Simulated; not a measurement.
**linear Fe chain: how converged is the conductance?**

How cheap may the settings be?

Calculated with an electronic-structure code; DFT PBE, plane waves, PAW; relaxation of a chain's period, in the first sound run; inputs show where later runs differ.

**1. The starting structure**

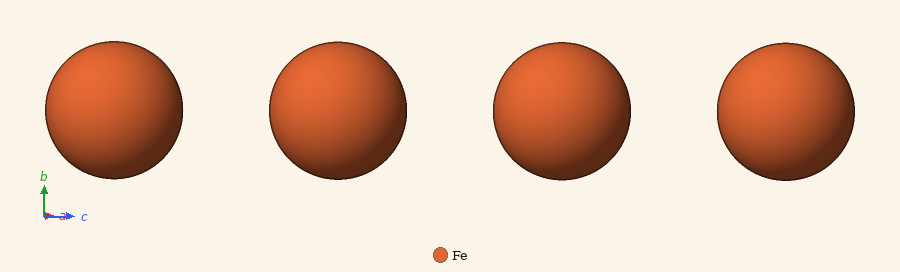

The cell as given, from the side, with the c axis across the page (iron orange). 1×1×3 cells are drawn. Some periodic images of atoms are drawn too.

The cell holds 1 atom: 1 Fe. Its edges and angles: a = 7.500 Å, b = 7.500 Å, c = 2.455 Å, α = 90.0°, β = 90.0°, γ = 90.0°. Vacuum lies along a and b. The structure's axis is c.

**2. Relaxation of atoms and period**

Band widths follow the bond lengths, so the chain is relaxed first. The atoms and the third cell vector are free; the box across stays fixed as vacuum. Moments are seeded so that a magnetic state can form if it lies lower. A Fermi-Dirac smearing is set since the result may be a metal. The pressure printed is a third of the stress's trace over the whole box, vacuum included; only the stress along the axis is relaxed.

input.yaml

```yaml
crystal:
  lattice:
    - [7.5, 0.0, 0.0]
    - [0.0, 7.5, 0.0]
    - [0.0, 0.0, 2.4552]
  atoms:
    - { symbol: Fe, position: [0.5, 0.5, 0.0], spin: 3.0 }
magnetization:
  spin_polarized: true
kpoints:
  mp_grid: { grid: [1, 1, 33] }
scf:
  occupations: { method: fermi_dirac, width: 0.05 }
hamiltonian:
  xc: pbe
relax:
  cell: { fix: [a, b, alpha, beta, gamma] }
  max_steps: 60
```

Launch:

```
$ dft run input.yaml --threads 4 --pin off --max-ram 8192MiB --backend cpu --events-out ev --progress --plain --runs-dir out
```

Numbers of over 12 decimals in the logs are rounded to 6 here.

The program printed:

```text
Engine: dft, x86_64-unknown-linux-gnu
Pseudopotentials: kind: paw
Pseudopotential: Fe, paw, valence charge 16, recommended cutoff 420 eV (normal), Fe.paw
Functional definition: PBE
  parameter kappa = 0.804
  parameter beta = 0.066725
  exchange = pbe_x(kappa = kappa, mu = beta*pi^2/3)
  correlation = pbe_c(beta = beta)
Crystal: 1 atoms, lattice volume = 138.105 Å³
Basis set: ecut = 420 eV, 2681 PW (Γ), exchange–correlation on 108×108×36 points (8 copies of the dense FFT grid, shifted against one another)
Bands: 14, of which v1, the nominal top of the filled ones, is band 8 counted from 1 (7 counted from 0)
Symmetry: 16 space group operations
Space group: P4/mmm (ITA 123), of the structure as read, at distance tolerance 5.2e-5 Å
Magnetic group: BNS 123.339 (UNI 999), of the structure as read, at distance tolerance 5.2e-5 Å
k-points: 17 of 33
Non-local potential: Fe, projectors of the file, l = 0: 3, l = 1: 2, l = 2: 3, l = 3: 1
PAW form: soft (Blöchl's): semilocal exchange-correlation on the pseudo side does not see the compensation charge
PAW one-centre angular grid: Fe, 590 points (default); XC on 64 Gauss nodes
Initial density: superposition of atomic densities (neutral atoms: chi_scale 0, normalization atom)
Starting moments: Σ|m| = 3 μB on 1 of 1 site
Initial wavefunctions: pseudopotential atomic-orbital guess
Functional: x = pbe(κ = 0.804, μ = 0.219515), c = pbe(β = 0.066725)
SCF iter   1: F=—  HF=-4476.457059 eV  |F-HF|=—  |Δ(HF+E_count)|=         —  Δρ=2.84e-2 (↑2.84e-2 ↓1.73e-2)  dr2=1.28e0  dr2_m=4.54e-1  M=3.444 μB ∫|m|=3.450 μB  β_m=0.30  ethr=3.10e-3  ⟨swp⟩=5.3  Hψ=2705  notcnv=0
Mixer restart at iter 1: flushing history
preconditioner: auto → LDOS  [metal: Δε(μ)=0.018 eV  Ē_g=5.760 eV  σ=0.050 eV  W_gap=0.09  n_scr=20 (ndim 8)  ℏωp=8.9 eV  f_vac=0.670  D(μ)=4.97/eV (n_scr^D=28)]
spin=Collinear: LDOS preconditioning applied to the charge; magnetization (m = ρ↑ − ρ↓) channel mixes plain (no charge-response kernel on spin).
SCF iter   2: F=—  HF=-4476.757403 eV  |F-HF|=—  |Δ(HF+E_count)|=   3.00e-1  Δρ=1.62e-2 (↑1.62e-2 ↓1.42e-2)  dr2=4.07e-1  dr2_m=2.33e-1  M=3.473 μB ∫|m|=3.481 μB  β_m=0.55  ethr=3.10e-3  ⟨swp⟩=2.6  Hψ=1076  notcnv=0  defer=6
SCF iter   3: F=—  HF=-4477.140732 eV  |F-HF|=—  |Δ(HF+E_count)|=   3.83e-1  Δρ=3.51e-3 (↑3.51e-3 ↓3.42e-3)  dr2=1.80e-2  dr2_m=9.13e-3  M=3.412 μB ∫|m|=3.432 μB  β_m=0.58  ethr=2.54e-3  ⟨swp⟩=3.1  Hψ=886  notcnv=0  defer=6
SCF iter   4: F=—  HF=-4477.184565 eV  |F-HF|=—  |Δ(HF+E_count)|=         —  Δρ=2.33e-3 (↑1.04e-3 ↓2.33e-3)  dr2=2.62e-3  dr2_m=2.05e-3  M=3.401 μB ∫|m|=3.425 μB  β_m=0.58  ethr=1.13e-4  ⟨swp⟩=3.0  Hψ=1066  notcnv=0  defer=6
Mixer restart at iter 4: flushing history
SCF iter   5: F=—  HF=-4477.191093 eV  |F-HF|=—  |Δ(HF+E_count)|=   6.53e-3  Δρ=1.54e-3 (↑4.81e-4 ↓1.54e-3)  dr2=7.45e-4  dr2_m=9.26e-4  M=3.396 μB ∫|m|=3.420 μB  β_m=0.79  ethr=1.64e-5  ⟨swp⟩=2.1  Hψ=819  notcnv=0  defer=6
SCF iter   6: F=—  HF=-4477.194586 eV  |F-HF|=—  |Δ(HF+E_count)|=   3.49e-3  Δρ=5.18e-4 (↑3.46e-4 ↓5.18e-4)  dr2=2.59e-4  dr2_m=9.40e-5  M=3.395 μB ∫|m|=3.418 μB  β_m=0.79  ethr=4.65e-6  ⟨swp⟩=2.1  Hψ=949  notcnv=0  defer=6
SCF iter   7: F=—  HF=-4477.194666 eV  |F-HF|=—  |Δ(HF+E_count)|=   8.03e-5  Δρ=3.04e-4 (↑1.60e-4 ↓3.04e-4)  dr2=9.61e-5  dr2_m=3.35e-5  M=3.395 μB ∫|m|=3.418 μB  β_m=0.90  ethr=1.62e-6  ⟨swp⟩=2.0  Hψ=911  notcnv=0  defer=6
SCF iter   8: F=—  HF=-4477.194678 eV  |F-HF|=—  |Δ(HF+E_count)|=   1.15e-5  Δρ=1.33e-4 (↑6.12e-5 ↓1.33e-4)  dr2=6.02e-6  dr2_m=9.58e-6  M=3.395 μB ∫|m|=3.418 μB  β_m=0.82  ethr=6.01e-7  ⟨swp⟩=2.0  Hψ=786  notcnv=0  defer=6
SCF iter   9: F=—  HF=-4477.194698 eV  |F-HF|=—  |Δ(HF+E_count)|=   1.96e-5  Δρ=9.26e-5 (↑1.60e-5 ↓9.26e-5)  dr2=1.94e-6  dr2_m=3.29e-6  M=3.395 μB ∫|m|=3.418 μB  β_m=0.91  ethr=3.76e-8  ⟨swp⟩=2.2  Hψ=845  notcnv=0  defer=6
SCF iter  10: F=—  HF=-4477.194706 eV  |F-HF|=—  |Δ(HF+E_count)|=   8.05e-6  Δρ=2.65e-5 (↑7.43e-6 ↓2.65e-5)  dr2=4.98e-7  dr2_m=2.00e-7  M=3.395 μB ∫|m|=3.418 μB  β_m=0.96  ethr=1.21e-8  ⟨swp⟩=2.0  Hψ=893  notcnv=0  defer=6
SCF iter  11: F=—  HF=-4477.194706 eV  |F-HF|=—  |Δ(HF+E_count)|=   5.81e-7  Δρ=3.88e-6 (↑2.05e-6 ↓3.88e-6)  dr2=7.30e-9  dr2_m=7.30e-9  M=3.395 μB ∫|m|=3.418 μB  β_m=0.97  ethr=3.11e-9  ⟨swp⟩=2.0  Hψ=770  notcnv=0  defer=6
SCF iter  12: F=-4477.194706 eV  HF=-4477.194706 eV  |F-HF|=8.01e-9  |Δ(HF+E_count)|=   2.84e-9  Δρ=1.85e-6 (↑1.79e-6 ↓1.85e-6)  dr2=9.92e-9  dr2_m=7.83e-10  M=3.395 μB ∫|m|=3.418 μB  ethr=4.56e-11  ⟨swp⟩=1.6  Hψ=1425  notcnv=0
SCF 1 converged in 12 iterations: F = -4477.194706 eV  dr2 = 9.92e-9
  greatest PAW one-centre occupation: 1.004 electrons in one spin orbital (limit 2), on the Fe atom at site 0 (counted from 0), in its partial waves of l = 1
relax step   1: F+E_penalty+E_count = -4477.19470630 eV  Δ(F+E_penalty+E_count) = +0.000e0 eV  max|allowed force component| = 0.000e0 eV/Å  Δτ_max = 0.0000 Å  P = -0.889 GPa  Ω = 138.105 Å³  fix = [a, b, alpha, beta, gamma]  reactions: a -0.180, b -0.180 GPa  (12 SCF iters, dr2 threshold 1.00e-7 eV, accepted)
Crystal: 1 atoms, lattice volume = 134.192 Å³
Basis set: ecut = 420 eV, 2615 PW (Γ), exchange–correlation on 108×108×36 points (8 copies of the dense FFT grid, shifted against one another)
Initial density: handed on by an earlier stage of this run
Starting moments: Σ|m| = 3 μB on 1 of 1 site; this step starts from the density that it was given
Initial wavefunctions: those handed on with the density
iter 1 solved again at ethr=3.14e-5 eV; its pass at ethr=3.10e-3 eV (dr2=5.02e-3 eV) is discarded
SCF iter   1: F=—  HF=-4477.242184 eV  |F-HF|=—  |Δ(HF+E_count)|=         —  Δρ=1.99e-3 (↑9.89e-4 ↓1.99e-3)  dr2=5.90e-3  dr2_m=7.88e-4  M=3.393 μB ∫|m|=3.413 μB  β_m=0.30  ethr=3.14e-5  ⟨swp⟩=2.2  Hψ=3172  notcnv=0
preconditioner: auto → LDOS  [metal: Δε(μ)=0.047 eV  Ē_g=5.840 eV  σ=0.050 eV  W_gap=0.23  n_scr=20 (ndim 8)  ℏωp=9.1 eV  f_vac=0.699  D(μ)=2.36/eV (n_scr^D=12)]
spin=Collinear: LDOS preconditioning applied to the charge; magnetization (m = ρ↑ − ρ↓) channel mixes plain (no charge-response kernel on spin).
SCF iter   2: F=—  HF=-4477.241359 eV  |F-HF|=—  |Δ(HF+E_count)|=   8.25e-4  Δρ=1.30e-3 (↑4.64e-4 ↓1.30e-3)  dr2=1.94e-3  dr2_m=4.04e-4  M=3.393 μB ∫|m|=3.412 μB  β_m=0.53  ethr=3.14e-5  ⟨swp⟩=2.0  Hψ=618  notcnv=0
SCF iter   3: F=—  HF=-4477.241576 eV  |F-HF|=—  |Δ(HF+E_count)|=   2.18e-4  Δρ=2.50e-4 (↑1.94e-4 ↓2.50e-4)  dr2=7.41e-5  dr2_m=3.32e-5  M=3.392 μB ∫|m|=3.411 μB  β_m=0.53  ethr=1.21e-5  ⟨swp⟩=2.2  Hψ=736  notcnv=0
[...]
SCF iter   3: F=—  HF=-4477.272489 eV  |F-HF|=—  |Δ(HF+E_count)|=   5.79e-3  Δρ=1.00e-3 (↑1.00e-3 ↓5.82e-4)  dr2=2.45e-4  dr2_m=6.39e-4  M=3.329 μB ∫|m|=3.346 μB  β_m=0.71  ethr=1.46e-5  ⟨swp⟩=2.3  Hψ=892  notcnv=0
SCF iter   4: F=—  HF=-4477.273075 eV  |F-HF|=—  |Δ(HF+E_count)|=   5.86e-4  Δρ=5.21e-4 (↑1.75e-4 ↓5.21e-4)  dr2=1.75e-4  dr2_m=1.13e-4  M=3.314 μB ∫|m|=3.331 μB  β_m=0.85  ethr=1.53e-6  ⟨swp⟩=2.1  Hψ=945  notcnv=0
SCF iter   5: F=—  HF=-4477.273131 eV  |F-HF|=—  |Δ(HF+E_count)|=   5.61e-5  Δρ=5.47e-5 (↑2.35e-5 ↓5.47e-5)  dr2=9.54e-7  dr2_m=1.53e-6  M=3.311 μB ∫|m|=3.328 μB  β_m=0.93  ethr=1.09e-6  ⟨swp⟩=2.8  Hψ=920  notcnv=0
SCF iter   6: F=—  HF=-4477.273135 eV  |F-HF|=—  |Δ(HF+E_count)|=   4.14e-6  Δρ=2.37e-5 (↑2.28e-5 ↓2.37e-5)  dr2=5.88e-7  dr2_m=4.12e-7  M=3.311 μB ∫|m|=3.328 μB  β_m=0.94  ethr=5.96e-9  ⟨swp⟩=2.4  Hψ=961  notcnv=0
SCF iter   7: F=—  HF=-4477.273135 eV  |F-HF|=—  |Δ(HF+E_count)|=   4.18e-7  Δρ=1.13e-5 (↑2.78e-6 ↓1.13e-5)  dr2=1.19e-7  dr2_m=3.37e-8  M=3.310 μB ∫|m|=3.328 μB  β_m=0.97  ethr=3.68e-9  ⟨swp⟩=2.8  Hψ=825  notcnv=0
SCF iter   8: F=—  HF=-4477.273135 eV  |F-HF|=—  |Δ(HF+E_count)|=   3.58e-8  Δρ=1.07e-6 (↑1.07e-6 ↓5.37e-7)  dr2=2.37e-9  dr2_m=4.09e-10  M=3.310 μB ∫|m|=3.328 μB  β_m=0.94  ethr=7.45e-10  ⟨swp⟩=2.9  Hψ=796  notcnv=0
SCF iter   9: F=-4477.273135 eV  HF=-4477.273135 eV  |F-HF|=2.36e-11  |Δ(HF+E_count)|=  9.98e-10  Δρ=6.39e-7 (↑1.51e-7 ↓6.39e-7)  dr2=1.69e-10  dr2_m=1.18e-10  M=3.310 μB ∫|m|=3.328 μB  ethr=1.48e-11  ⟨swp⟩=2.0  Hψ=1475  notcnv=0
SCF 3 converged in 9 iterations: F = -4477.273135 eV  dr2 = 1.69e-10
  greatest PAW one-centre occupation: 1.005 electrons in one spin orbital (limit 2), on the Fe atom at site 0 (counted from 0), in its partial waves of l = 1
relax step   3: F+E_penalty+E_count = -4477.27313533 eV  Δ(F+E_penalty+E_count) = -3.144e-2 eV  max|allowed force component| = 0.000e0 eV/Å  Δτ_max = 0.0000 Å  P = -0.107 GPa  Ω = 127.460 Å³  energy of the carried Pulay correction = +5.786e-4 eV  fix = [a, b, alpha, beta, gamma]  reactions: a -0.184, b -0.184 GPa  (9 SCF iters, dr2 threshold 1.00e-7 eV, accepted)
Basis set: ecut = 420 eV, 2511 PW (Γ), exchange–correlation on 108×108×32 points (8 copies of the dense FFT grid, shifted against one another)
Initial wavefunctions: pseudopotential atomic-orbital guess (no wavefunctions were taken with the density)
iter 1 solved again at ethr=1.02e-7 eV; its pass at ethr=3.10e-3 eV (dr2=1.64e-5 eV) is discarded
SCF iter   1: F=—  HF=-4477.272477 eV  |F-HF|=—  |Δ(HF+E_count)|=         —  Δρ=7.12e-5 (↑4.36e-5 ↓7.12e-5)  dr2=9.32e-6  dr2_m=4.98e-7  M=3.311 μB ∫|m|=3.329 μB  β_m=0.65  ethr=1.02e-7  ⟨swp⟩=3.1  Hψ=3973  notcnv=0
preconditioner: auto → LDOS  [metal: Δε(μ)=0.044 eV  Ē_g=6.062 eV  σ=0.050 eV  W_gap=0.21  n_scr=8 (ndim 8)  ℏωp=9.3 eV  f_vac=0.704  D(μ)=2.16/eV (n_scr^D=12)]
spin=Collinear: LDOS preconditioning applied to the charge; magnetization (m = ρ↑ − ρ↓) channel mixes plain (no charge-response kernel on spin).
SCF iter   2: F=—  HF=-4477.272480 eV  |F-HF|=—  |Δ(HF+E_count)|=   3.24e-6  Δρ=5.35e-5 (↑5.35e-5 ↓2.89e-5)  dr2=6.53e-6  dr2_m=2.31e-7  M=3.311 μB ∫|m|=3.328 μB  β_m=0.58  ethr=5.82e-8  ⟨swp⟩=2.0  Hψ=784  notcnv=0
SCF iter   3: F=—  HF=-4477.272479 eV  |F-HF|=—  |Δ(HF+E_count)|=   1.57e-6  Δρ=1.57e-5 (↑1.57e-5 ↓1.41e-5)  dr2=3.44e-7  dr2_m=1.57e-7  M=3.310 μB ∫|m|=3.328 μB  β_m=0.63  ethr=4.08e-8  ⟨swp⟩=2.0  Hψ=591  notcnv=0
SCF iter   4: F=—  HF=-4477.272479 eV  |F-HF|=—  |Δ(HF+E_count)|=   5.51e-8  Δρ=1.30e-5 (↑1.30e-5 ↓3.76e-6)  dr2=2.63e-7  dr2_m=4.36e-8  M=3.310 μB ∫|m|=3.328 μB  β_m=0.69  ethr=2.15e-9  ⟨swp⟩=2.1  Hψ=895  notcnv=0
SCF iter   5: F=—  HF=-4477.272479 eV  |F-HF|=—  |Δ(HF+E_count)|=   1.30e-8  Δρ=2.02e-6 (↑2.02e-6 ↓1.49e-6)  dr2=1.99e-9  dr2_m=2.99e-9  M=3.310 μB ∫|m|=3.328 μB  β_m=0.84  ethr=1.64e-9  ⟨swp⟩=2.0  Hψ=681  notcnv=0
SCF iter   6: F=—  HF=-4477.272479 eV  |F-HF|=—  |Δ(HF+E_count)|=   1.28e-8  Δρ=1.32e-6 (↑1.32e-6 ↓6.87e-7)  dr2=8.70e-10  dr2_m=8.62e-10  M=3.310 μB ∫|m|=3.328 μB  β_m=0.92  ethr=1.24e-11  ⟨swp⟩=2.9  Hψ=845  notcnv=0
SCF iter   7: F=—  HF=-4477.272479 eV  |F-HF|=—  |Δ(HF+E_count)|=   9.92e-9  Δρ=3.61e-7 (↑5.68e-8 ↓3.61e-7)  dr2=4.79e-11  dr2_m=4.18e-11  M=3.310 μB ∫|m|=3.328 μB  β_m=0.96  ethr=5.44e-12  ⟨swp⟩=2.6  Hψ=704  notcnv=0
SCF iter   8: F=—  HF=-4477.272479 eV  |F-HF|=—  |Δ(HF+E_count)|=  4.14e-10  Δρ=1.01e-7 (↑1.00e-7 ↓1.01e-7)  dr2=5.02e-12  dr2_m=9.59e-12  M=3.310 μB ∫|m|=3.328 μB  β_m=0.98  ethr=1.00e-12  ⟨swp⟩=2.7  Hψ=732  notcnv=0
SCF iter   9: F=-4477.272479 eV  HF=-4477.272479 eV  |F-HF|=4.46e-11  |Δ(HF+E_count)|=  4.55e-12  Δρ=3.11e-8 (↑2.29e-8 ↓3.11e-8)  dr2=2.14e-13  dr2_m=7.72e-13  M=3.310 μB ∫|m|=3.328 μB  ethr=1.00e-12  ⟨swp⟩=3.8  Hψ=1818  notcnv=0
SCF 4 converged in 9 iterations: F = -4477.272479 eV  dr2 = 2.14e-13
relax step   4: F+E_penalty+E_count = -4477.27247853 eV  Δ(F+E_penalty+E_count) = +6.568e-4 eV  max|allowed force component| = 0.000e0 eV/Å  Δτ_max = 0.0000 Å  P = -0.105 GPa  Ω = 127.460 Å³  fix = [a, b, alpha, beta, gamma]  reactions: a -0.182, b -0.182 GPa  stress off target by 5.00e-2 GPa on what of the cell is left free  SCF on the basis re-selected at this cell (its energy is not comparable with the rows above)  (9 SCF iters)
basis re-selected at this cell: Δ(F+E_penalty+E_count) = +6.568e-4 eV, ΔP = +0.002 GPa vs the last step (what re-selecting the basis moved, of the pressure what is left beyond the Pulay correction that the steps carried, after the strain that the cell walked since its last selection, with what the two solves' SCF thresholds leave and, on support functions, any second-order correction that the steps lacked; it is no measure of the basis error at this ecutwfc). The dense FFT grid was sized anew with the basis: this SCF ran on 54×54×16 points, the steps before it on 54×54×18, so part of this shift can come from that change (see relax.cell in the input reference). [rest of the remark cut]
SCF converged after 9 iterations
Magnetization: 3.3103 μB (9.6551 up, 6.3449 down)
Absolute magnetization: 3.3277 μB (∫|ρ↑−ρ↓|, with the PAW one-centre terms)
Spin contamination: 0.0208 ħ² per cell (⟨S²⟩ above its minimum at these occupations)
Per-site moments (μB) at R_I (Å): [(2.954997, 0.934704)]
Free energy (F): -4477.272479 eV
Harris-Foulkes:  -4477.272479 eV  (|F-HF|=4.46e-11)
Internal energy: -4477.254430 eV  (E = F + TS)
E sigma→0 (E₀):  -4477.263454 eV
Entropy (-TS):   -0.018048 eV (-18.048 meV/atom)
Fermi energy:    -1.857543 eV
--- Per-component energies (eV) ---
  E_band       = -539.028838
  E_kinetic    = 346.045517
  E_local      = -5727.297126  (includes V_loc(G=0)·N_el)
  E_nonlocal   = 229.297730
  E_hartree    = 2534.802605
  E_xc         = -112.884804
  E_vxc        = -144.895496  (∫ρ·V_xc dr)
  E_paw        = -1373.772041  (= ΣΔE_a)
  E_vpaw       = -311.785520  (= ΣTr[D̂ρ^β])
  E_aug_tail   = 0.000827  (compensation charges beyond the density's cutoff)
  E_ewald      = -373.447138
  E_smearing   = -0.018048  (= −TS)
  E_closure    = -0.000000  (closes the sum)
  Σ components = -4477.272479   (vs F -4477.272479, Δ=0.00e0)
--- Forces (eV/Å), atoms counted from 1 ---
  atom   1  Fe     0.00000000     0.00000000     0.00000000
  max |Σ_I F_I| component: 2.27e-28 eV/Å
--- Stress (GPa, compression-positive) ---
       -0.181882       0.000000       0.000000
        0.000000      -0.181882       0.000000
        0.000000       0.000000       0.049961
  P = ⅓ Tr σ = -0.1046 GPa (-1.046 kbar)
--- Relaxed structure (3 steps of the walk, 3 accepted, 1 SCFs on fresh bases) ---
  F+E_penalty+E_count = -4477.27247853 eV   max|allowed force component| = 0.000e0 eV/Å   (the final SCF, on the basis selected at the relaxed cell)
  cell:  # Å, volume = 127.4597 Å³
    - [7.5, 0.0, 0.0]
    - [0.0, 7.5, 0.0]
    - [0.0, 0.0, 2.265950]
  atoms:
    - { symbol: Fe, position: [0.5, 0.5, 0.0] }
```

Run time: 3.5 s. Hardware: 4 threads of AMD EPYC 9R14 (Zen 4), shared host; peak memory 0.47 GiB; 12 s of CPU time.

Step by step:

| step | energy less that of the first step (eV) | largest force component (eV/Å) | pressure (GPa) | volume (Å³) |
| --- | --- | --- | --- | --- |
| 1 | 0.0000 | 0.0000 | -0.89 | 138.10 |
| 2 | -0.0470 | 0.0000 | -0.62 | 134.19 |
| 3 | -0.0784 | 0.0000 | -0.11 | 127.46 |
| 4* | -0.0778 | 0.0000 | -0.10 | 127.46 |

Relaxation steps marked * repeat the geometry before them on a plane-wave basis chosen anew for their cell, so energy and pressure can jump there.

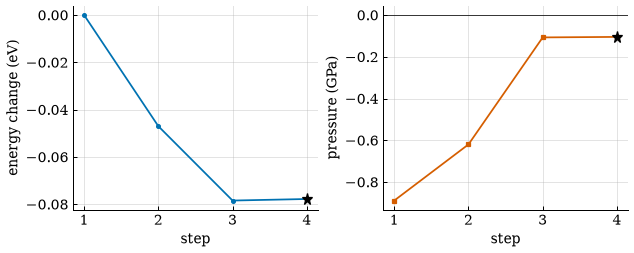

Energy and pressure along the relaxation. Stars mark steps on a basis chosen anew.

| cell as run | before | after | change |
| --- | --- | --- | --- |
| c (Å) | 2.455 | 2.266 | -7.7 % |

The relaxed structure:

```
Fe
1.0
     7.50000    0.00000    0.00000
     0.00000    7.50000    0.00000
     0.00000    0.00000    2.26595
Fe
1
Direct
  0.50000 0.50000 0.00000
```

Numbers from this step:

```
energy at zero smearing    : -4477.2635 eV
total moment               : 3.310 μB
absolute moment            : 3.328 μB
cell length along the wire : 2.266 Å
```

Site moment by atom:

| atom | site moment (μB) |
| --- | --- |
| Fe1 | 2.95 |

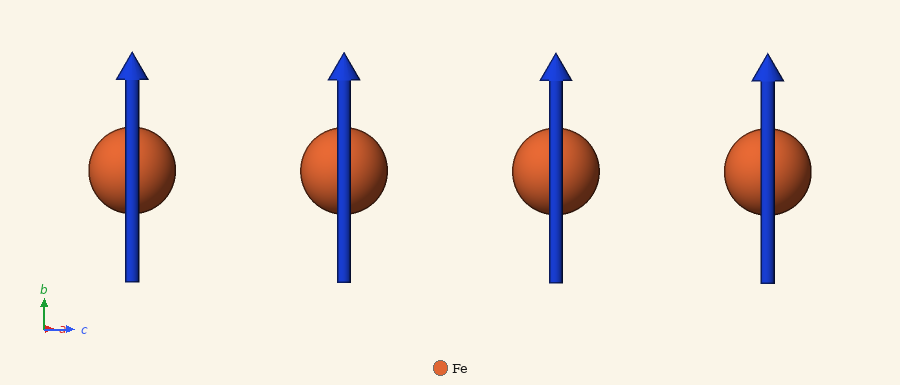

Site moment as arrows, the longest 2.95 μB. Up and down stand for the sign. Arrows give size and sign along the axis of quantisation, drawn up and down the page. 1×1×3 cells are drawn. Some periodic images of atoms are drawn too.

The cell's length comes to 2.266 Å with an absolute moment of 3.33 μB a cell.

[end of part 1 of 4]

[Logs are printed without paths, hosts, clocks, repeated set-up lines and the standing remarks that a program may print on its own settings, such as how far it seeks lower states.]

[Hosts, paths, dates, database ids (printed as entryN), source tags and the programs' standing remarks are cut or masked in the printed files.]
